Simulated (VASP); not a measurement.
**How biaxial strain in the (110) plane changes Ge**

Wanted: the response of Ge to biaxial strain in the (110) plane, as a table, with a fit that predicts a row left out.

Method: PBEsol; plane waves and PAW (Ge_d), in the first sound run; inputs show where later runs differ, in VASP 6.6.1.

### Step 1. The structure

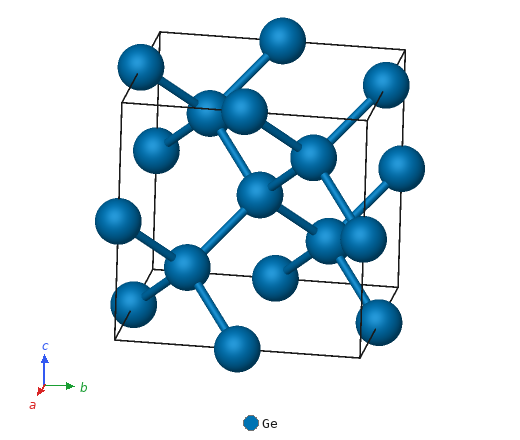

The starting structure, seen slightly off an axis (germanium blue). This picture shows the conventional cell, with its axes. Some periodic images of atoms are drawn too.

### Step 2. Relax the crystal, PBEsol

The series starts from the cell that this level prefers, so that zero strain is near zero stress.

Level: PBEsol; plane waves and PAW (Ge_d).

Input file INCAR:

```
SYSTEM = Ge
PREC = Accurate
ENCUT = 470
EDIFF = 1E-07
NELM = 120
ISMEAR = 0
SIGMA = 0.02
LREAL = .FALSE.
ALGO = Normal
GGA = PS
NBANDS = 20
LORBIT = 11
LWAVE = .FALSE.
LCHARG = .FALSE.
KPAR = 8
IBRION = 2
NSW = 40
ISIF = 3
EDIFFG = -0.005
POTIM = 0.4
```

Input file POSCAR:

```
Ge
1.0
    0.0000000000      2.8290000000      2.8290000000
    2.8290000000      0.0000000000      2.8290000000
    2.8290000000      2.8290000000      0.0000000000
Ge
2
Direct
    0.0000000000      0.0000000000      0.0000000000
    0.2500000000      0.2500000000      0.2500000000
```

Input file KPOINTS:

```
Automatic mesh
0
Gamma
9 9 9
0 0 0
```

PAW data sets: Ge_d (PBE family, release 64).

On the command line:

```sh
> mpirun -np 8 vasp_std
```

Log:

```text
[banner, memory and clock lines left out]
running    8 mpi-ranks, on    1 nodes
[...]
|                                                                             |
|           W    W    AA    RRRRR   N    N  II  N    N   GGGG   !!!           |
|           W    W   A  A   R    R  NN   N  II  NN   N  G    G  !!!           |
|           W    W  A    A  R    R  N N  N  II  N N  N  G       !!!           |
|           W WW W  AAAAAA  RRRRR   N  N N  II  N  N N  G  GGG   !            |
|           WW  WW  A    A  R   R   N   NN  II  N   NN  G    G                |
|           W    W  A    A  R    R  N    N  II  N    N   GGGG   !!!           |
|                                                                             |
|     For optimal performance we recommend to set                             |
|       NCORE = 2 up to number-of-cores-per-socket                            |
|     NCORE specifies how many cores store one orbital (NPAR=cpu/NCORE).      |
|     This setting can greatly improve the performance of VASP for DFT.       |
[...]
DAV:  12    -0.987085738967E+01    0.19167E-06   -0.11334E-06  1808   0.194E-02    0.274E-04
DAV:  13    -0.987085733722E+01    0.52444E-07   -0.25786E-08   964   0.229E-03
   1 F= -.98708573E+01 E0= -.98708328E+01  d E =-.987086E+01
[...]
N       E                     dE             d eps       ncg     rms          rms(c)
DAV:   1    -0.987869348882E+01   -0.78361E-02   -0.10205E-01  1916   0.622E+00    0.512E-01
DAV:   2    -0.987302237817E+01    0.56711E-02   -0.73471E-03  1828   0.168E+00    0.254E-01
DAV:   3    -0.987122332516E+01    0.17991E-02   -0.28295E-03  1868   0.910E-01    0.599E-02
DAV:   4    -0.987108842478E+01    0.13490E-03   -0.33981E-04  1816   0.355E-01    0.127E-02
DAV:   5    -0.987108629739E+01    0.21274E-05   -0.22814E-05  1636   0.892E-02    0.912E-03
DAV:   6    -0.987108576893E+01    0.52846E-06   -0.13488E-06  1800   0.205E-02    0.537E-04
DAV:   7    -0.987108569644E+01    0.72493E-07   -0.69943E-08   948   0.449E-03
   2 F= -.98710857E+01 E0= -.98710645E+01  d E =-.228359E-03
 trial-energy change:   -0.000228  1 .order   -0.000230   -0.000426   -0.000033
 step:   1.0876(harm=  1.0852)  dis= 0.00000  next Energy=    -9.871087 (dE=-0.230E-03)
 reached required accuracy - stopping structural energy minimisation
```

The job ended after 6.2 s (8 MPI ranks of Intel Xeon 6975P-C (Granite Rapids), shared host; peak memory 1.4 GiB).

Lines that name or quote the potential files are left out of all logs, and their timing lines are given in words.

From OUTCAR (step 2):

```text
  Total        0.0067406      0.0067406      0.0067406      0.0000000      0.0000000      0.0000000
  in kB        0.2373146      0.2373146      0.2373146      0.0000000      0.0000000      0.0000000
  external PRESSURE =       0.2373146 kB  Pullay stress =       0.0000000 kB

 POSITION                                       TOTAL-FORCE (eV/Angst)
 -----------------------------------------------------------------------------------
      2.83369      2.83369      0.00000        -0.000000     -0.000000     -0.000000
      1.41684      1.41684      1.41684         0.000000      0.000000      0.000000
 -----------------------------------------------------------------------------------
    total drift:                                0.000000      0.000000      0.000000

  FREE ENERGIE OF THE ION-ELECTRON SYSTEM (eV)
  ---------------------------------------------------
  free  energy   TOTEN  =        -9.8710856964 eV

  energy  without entropy=       -9.8710433673  energy(sigma->0) =       -9.87106453

 reached required accuracy - stopping structural energy minimisation

[... 3 further parts left out ...]
[key lines of the parts left out:]
E-fermi :   4.8163
```

Numbers from this step:

- energy(sigma→0) of the program: -9.8711 eV
- stress, compression positive: 0.02 along [110], 0.02 across it (mean), GPa
- volume: 45.508 Å³
- ionic steps: 2

### Step 3. Strain along the normal, PBEsol

One member in full: the plane is strained by 0.5 %, and the strain along the normal is moved by secant steps until the normal stress is under 0.012 GPa or five steps are spent; the atoms relax at each step.

This step took 5 runs, each at a new trial strain with the atoms of the one before; the last is shown.

Level: PBEsol; plane waves and PAW (Ge_d).

INCAR, as its differences from that of step 2:

```diff
@@ -14,7 +14,7 @@
 LCHARG = .FALSE.
-KPAR = 8
-IBRION = 2
-NSW = 40
-ISIF = 3
-EDIFFG = -0.005
-POTIM = 0.4
+KPAR = 2
+IBRION = 1
+NSW = 25
+ISIF = 2
+EDIFFG = -0.004
+POTIM = 0.3
```

Input file POSCAR:

```
Ge
1.0
   -0.0108228430      2.8370309210      2.8478537640
    2.8370309210     -0.0108228430      2.8478537640
    2.8262080770      2.8262080770      0.0000000000
Ge
2
Direct
    0.9994108447      0.9994108447      0.0005891553
    0.2505891553      0.2505891553      0.2494108447
```

KPOINTS is that of step 2.

On the command line:

```sh
> mpirun -np 2 vasp_std
```

Log:

```text
[banner, memory and clock lines left out]
running    2 mpi-ranks, on    1 nodes
[...]
[... a notice as in an earlier step ...]

 LDA part: xc-table for (Slater+PW92), standard interpolation
 POSCAR, INCAR and KPOINTS ok, starting setup
[...]
entering main loop
       N       E                     dE             d eps       ncg     rms          rms(c)
DAV:   1     0.177337734816E+03    0.17734E+03   -0.14107E+04  5344   0.359E+03
DAV:   2     0.149038939069E+02   -0.16243E+03   -0.15822E+03  5024   0.583E+02
DAV:   3    -0.924020618452E+01   -0.24144E+02   -0.23966E+02  5668   0.141E+02
DAV:   4    -0.100016623489E+02   -0.76146E+00   -0.76101E+00  5632   0.296E+01
[...]
DAV:  11    -0.987077880927E+01   -0.95546E-06   -0.70667E-06  6784   0.430E-02    0.201E-03
DAV:  12    -0.987077858628E+01    0.22298E-06   -0.11872E-06  6516   0.199E-02    0.304E-04
DAV:  13    -0.987077854604E+01    0.40249E-07   -0.24838E-08  3520   0.218E-03
   1 F= -.98707785E+01 E0= -.98707774E+01  d E =-.987078E+01
 BRION: g(F)=  0.586E-07 g(S)=  0.000E+00
 reached required accuracy - stopping structural energy minimisation
```

It took 21 s on 2 MPI ranks; peak memory 0.39 GiB; 40 s of CPU time.

OUTCAR, selected parts (step 3):

```text
  Total       -0.1256766     -0.1256766     -0.1960610      0.1184331     -0.0000000     -0.0000000
  in kB       -4.3923346     -4.3923346     -6.8522366      4.1391786     -0.0000000     -0.0000000
  external PRESSURE =      -5.2123019 kB  Pullay stress =       0.0000000 kB

 POSITION                                       TOTAL-FORCE (eV/Angst)
 -----------------------------------------------------------------------------------
      2.82621      2.82621      5.69235         0.000000      0.000000      0.001006
      1.41310      1.41310      1.42728        -0.000000     -0.000000     -0.001006
 -----------------------------------------------------------------------------------
    total drift:                               -0.000000     -0.000000     -0.000000

  FREE ENERGIE OF THE ION-ELECTRON SYSTEM (eV)
  ---------------------------------------------------
  free  energy   TOTEN  =        -9.8707785460 eV

  energy  without entropy=       -9.8707763303  energy(sigma->0) =       -9.87077744

[... 1 part as in an earlier step ...]

[... 3 further parts left out ...]
[key lines of the parts left out:]
E-fermi :   4.7535
```

Read from the output:

* energy(sigma→0) of the program: -9.8708 eV
* stress, compression positive: -0.03 along [110], -0.77 across it (mean), GPa
* ionic steps: 1

### Step 4. Band edges, TB-mBJ with spin-orbit coupling

Short lines in KPOINTS_OPT sample the zone centre along and across the axis, for masses, and the other valleys.

Level: TB-mBJ, spin-orbit coupling; plane waves and PAW (Ge_d).

Input file INCAR:

```
SYSTEM = Ge
PREC = Accurate
ENCUT = 470
EDIFF = 1E-06
NELM = 150
ISMEAR = 0
SIGMA = 0.02
LREAL = .FALSE.
ALGO = Normal
METAGGA = MBJ
LASPH = .TRUE.
LNONCOLLINEAR = .TRUE.
MAGMOM = 0 0 0 0 0 0
NBANDS = 38
GGA_COMPAT = .FALSE.
LSORBIT = .TRUE.
LWAVE = .FALSE.
LCHARG = .FALSE.
KPAR = 2
```

POSCAR is that of step 3.

Input file KPOINTS:

```
Automatic mesh
0
Gamma
7 7 7
0 0 0
```

Input file KPOINTS_OPT:

```
Line mode
6
Line-mode
Reciprocal
  0.00000000   0.00000000   0.00000000
  0.01590301   0.01590301   0.03180602

  0.00000000   0.00000000   0.00000000
 -0.01602481   0.01602481  -0.00000000

  0.31000000   0.31000000   0.00000000
  0.50000000   0.50000000   0.00000000

  0.00000000   0.31000000   0.31000000
  0.00000000   0.50000000   0.50000000

  0.45000000   0.45000000   0.45000000
  0.50000000   0.50000000   0.50000000

  0.45000000   0.00000000   0.00000000
  0.50000000   0.00000000   0.00000000

  0.42500000   0.42500000   0.00000000
  0.42491387   0.44757637   0.02249025

  0.50000000   0.50000000   0.50000000
  0.48397519   0.51602481   0.50000000
```

On the command line:

```sh
> mpirun -np 2 vasp_ncl
```

Log:

```text
[banner, memory and clock lines left out]
running    2 mpi-ranks, on    1 nodes
[...]
[... a notice as in an earlier step ...]

 LDA part: xc-table for (None), standard interpolation
 POSCAR, INCAR and KPOINTS ok, starting setup
[...]
entering main loop
       N       E                     dE             d eps       ncg     rms          rms(c)
DAV:   1     0.475677299252E+03    0.47568E+03   -0.12754E+04  5858   0.375E+03
DAV:   2     0.262686262745E+03   -0.21299E+03   -0.20539E+03  4864   0.809E+02
DAV:   3     0.221333565875E+03   -0.41353E+02   -0.40874E+02  5348   0.197E+02
DAV:   4     0.219030004522E+03   -0.23036E+01   -0.22973E+01  5738   0.549E+01
[...]
DAV:  28     0.219580435394E+03   -0.18820E-05   -0.62115E-11  2432   0.152E-04    0.114E-05
DAV:  29     0.219580441395E+03    0.60019E-05   -0.14740E-11  2432   0.410E-05    0.627E-06
DAV:  30     0.219580441374E+03   -0.21149E-07   -0.42069E-12  2432   0.261E-05
   1 F= 0.21958044E+03 E0= 0.21958044E+03  d E =-.130802E-33  mag=    -0.0000     0.0000    -0.0000
 Start KPOINTS_OPT (optional k-point list driver)
k-point batch [1-48\48]
       N       E                     dE             ncg
DAV:   1    -0.679216300489E+04   -0.34809E+05     4466
DAV:   2    -0.170622089464E+05   -0.10270E+05     3648
DAV:   3    -0.190354013392E+05   -0.19732E+04     3984
DAV:   4    -0.191457409742E+05   -0.11034E+03     4190
[...]
DAV:   8    -0.191486156847E+05   -0.18923E-03     4608
DAV:   9    -0.191486156955E+05   -0.10805E-04     3182
DAV:  10    -0.191486156960E+05   -0.53742E-06     2536
```

Run time: 3.6 min. Hardware: 2 MPI ranks; peak memory 0.84 GiB.

From OUTCAR (step 4):

```text
  LATTYP: Found a body centered orthorhombic cell.
 ALAT       =     3.9968617926
 B/A-ratio  =     1.0076589148
 C/A-ratio  =     1.4250449036

 Subroutine GETGRP returns: Found  8 space group operations
 (whereof  4 operations were pure point group operations)

The static configuration has the point symmetry C_2v.
 The point group associated with its full space group is D_2h.

 Found     64 irreducible k-points:

   k-points           NKPTS =     64   k-points in BZ     NKDIM =     64   number of bands    NBANDS=     38

   dimension x,y,z NGX =    28 NGY =   28 NGZ =   28
   dimension x,y,z NGXF=    56 NGYF=   56 NGZF=   56

   ENCUT  =  470.0 eV  34.54 Ry    5.88 a.u.   7.11  7.11  7.07*2*pi/ulx,y,z

   NELECT =      28.0000    total number of electrons

 E-fermi :   5.1811

 k-point     1 :       0.0000    0.0000    0.0000
  band No.  band energies     occupation
    ...
     24       4.7095      1.00000
     25       4.9612      1.00000
     26       4.9612      1.00000
     27       5.0165      1.00000
     28       5.0165      1.00000
     29       5.5468      0.00000
     30       5.5468      0.00000
     31       7.5794      0.00000
     32       7.5794      0.00000
     33       7.7669      0.00000
    ...

 k-point     2 :       0.1429    0.0000    0.0000
  band No.  band energies     occupation
    ...
     24       2.3971      1.00000
     25       4.4326      1.00000
     26       4.4326      1.00000
     27       4.6233      1.00000
     28       4.6233      1.00000
     29       6.3987      0.00000
     30       6.3987      0.00000
     31       8.1860      0.00000
     32       8.1860      0.00000
     33       8.3243      0.00000
    ...

  Total     -210.5150473   -210.5150473   -210.6538431      0.1426223     -0.0000000     -0.0000000
  in kB    -7357.3976286  -7357.3976286  -7362.2484735      4.9845781     -0.0000013     -0.0000013
  external PRESSURE =   -7359.0145769 kB  Pullay stress =       0.0000000 kB

 POSITION                                       TOTAL-FORCE (eV/Angst)
 -----------------------------------------------------------------------------------
      2.82621      2.82621      5.69235         0.000000      0.000000      0.108502
      1.41310      1.41310      1.42728        -0.000000     -0.000000     -0.108502
 -----------------------------------------------------------------------------------
    total drift:                               -0.000000      0.000000     -0.000000

  FREE ENERGIE OF THE ION-ELECTRON SYSTEM (eV)
  ---------------------------------------------------
  free  energy   TOTEN  =       219.5804413742 eV

  energy  without entropy=      219.5804413742  energy(sigma->0) =      219.58044137

 Spin-Orbit-Coupling matrix elements
 Ion:    1  E_soc:     -0.0169538
 Ion:    2  E_soc:     -0.0169538

[... 1 part as in an earlier step ...]

[... 7 further parts left out ...]
```

### Step 5. Band edges, r2SCAN with spin-orbit coupling

Short lines in KPOINTS_OPT sample the zone centre along and across the axis, for masses, and the other valleys.

Level: r2SCAN, spin-orbit coupling; plane waves and PAW (Ge_d).

INCAR, as its differences from that of step 4:

```diff
@@ -4,3 +4,3 @@
 EDIFF = 1E-06
-NELM = 150
+NELM = 100
 ISMEAR = 0
@@ -9,3 +9,3 @@
 ALGO = Normal
-METAGGA = MBJ
+METAGGA = R2SCAN
 LASPH = .TRUE.
```

POSCAR is that of step 4.

KPOINTS is that of step 4.

KPOINTS_OPT is that of step 4.

On the command line:

```sh
> mpirun -np 2 vasp_ncl
```

Log:

```text
[... set-up lines as in an earlier step ...]
 entering main loop
       N       E                     dE             d eps       ncg     rms          rms(c)
DAV:   1     0.240209580165E+03    0.24021E+03   -0.13315E+04  5880   0.394E+03
DAV:   2     0.161980115941E+02   -0.22401E+03   -0.21598E+03  4872   0.854E+02
DAV:   3    -0.278121186431E+02   -0.44010E+02   -0.43471E+02  5368   0.205E+02
DAV:   4    -0.303829347230E+02   -0.25708E+01   -0.25647E+01  5640   0.584E+01
[...]
DAV:  13    -0.277398987918E+02   -0.25450E-05   -0.84338E-06  5116   0.446E-02    0.234E-03
DAV:  14    -0.277399016397E+02   -0.28480E-05   -0.39494E-07  3292   0.101E-02    0.255E-03
DAV:  15    -0.277399015341E+02    0.10565E-06   -0.15213E-06  3602   0.279E-02
   1 F= -.27739902E+02 E0= -.27739902E+02  d E =-.112030E-10  mag=     0.0000    -0.0000    -0.0000
 Start KPOINTS_OPT (optional k-point list driver)
k-point batch [1-48\48]
       N       E                     dE             ncg
DAV:   1    -0.715809134762E+04   -0.35175E+05     4402
DAV:   2    -0.177493266786E+05   -0.10591E+05     3648
DAV:   3    -0.198191002230E+05   -0.20698E+04     4030
DAV:   4    -0.199372566653E+05   -0.11816E+03     4152
[...]
DAV:   8    -0.199397505392E+05   -0.15456E-03     4534
DAV:   9    -0.199397505454E+05   -0.62367E-05     3176
DAV:  10    -0.199397505458E+05   -0.36135E-06     2408
```

Elapsed: 7.1 min, on 2 MPI ranks; peak memory 0.81 GiB.

OUTCAR, selected parts (step 5):

```text
  Total       -0.0856645     -0.0856645     -0.1760026      0.1326330     -0.0000000     -0.0000000
  in kB       -2.9939317     -2.9939317     -6.1512049      4.6354569     -0.0000000     -0.0000000
  external PRESSURE =      -4.0463561 kB  Pullay stress =       0.0000000 kB

 POSITION                                       TOTAL-FORCE (eV/Angst)
 -----------------------------------------------------------------------------------
      2.82621      2.82621      5.69235         0.000000      0.000000      0.016923
      1.41310      1.41310      1.42728        -0.000000     -0.000000     -0.016923
 -----------------------------------------------------------------------------------
    total drift:                               -0.000000      0.000000     -0.000000

  FREE ENERGIE OF THE ION-ELECTRON SYSTEM (eV)
  ---------------------------------------------------
  free  energy   TOTEN  =       -27.7399015341 eV

  energy  without entropy=      -27.7399015341  energy(sigma->0) =      -27.73990153

[... 2 parts as in an earlier step ...]

[... 1 further part left out ...]
[key lines of the parts left out:]
E-fermi :   4.8850
```

Read from the output:

| Item | Value |
| --- | --- |
| energy(sigma→0) of the program | -27.7399 eV |
| stress, compression positive | 0.16 along [110], -0.69 across it (mean), GPa |

The run ends at a pressure of -0.40 GPa, with forces up to 0.017 eV/Å.

[end of part 1 of 2]

[Lines on the potential files, build, host, timing and source positions are cut from VASP's logs without a mark.]

[Logs are printed without paths, hosts, clocks, repeated set-up lines and the standing remarks that a program may print on its own settings, such as how far it seeks lower states.]

[Hosts, paths, dates, database ids (printed as entryN), source tags and the programs' standing remarks are cut or masked in the printed files.]

[In band tables of VASP the shares of atoms and orbitals are scaled to a sum of 1 inside the atoms' spheres.]
